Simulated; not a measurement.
# How the atoms sit in WC

WC, hexagonal, space group P6₃mc (No. 186), a = 3.091 Å and c = 5.973 Å. Cell and atoms were relaxed with PBEsol.

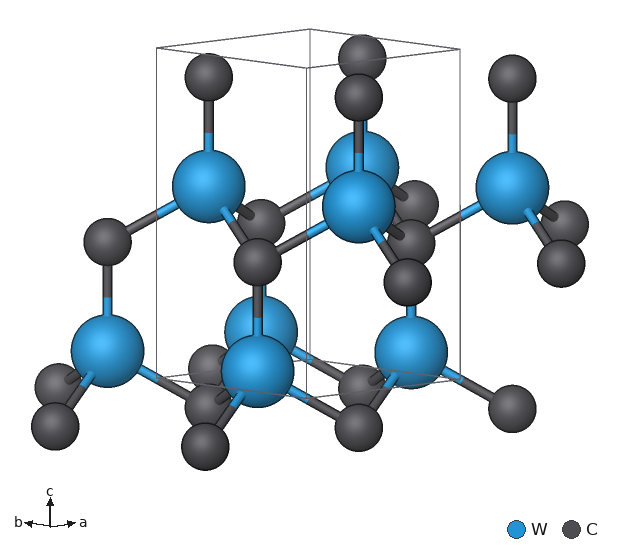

Thin lines mark the conventional cell. Atoms beyond the cell are drawn where they complete the neighbours of those inside.

Each W has four C neighbours, 1.97–2.05 Å away. Each C is bound to four W. Taken together, the bonds run through the whole crystal in three dimensions.

With 2 formula units in a cell of 49.4 Å³ the density is 13.16 g/cm³. The structure was constructed for the calculation and doesn't come from an experiment.

The run (cell relaxation, PBEsol, WC, 4 atoms, k-mesh 15×15×8, cutoff 420 eV) took 41 s on 2 threads of Arm Neoverse V1, shared host.
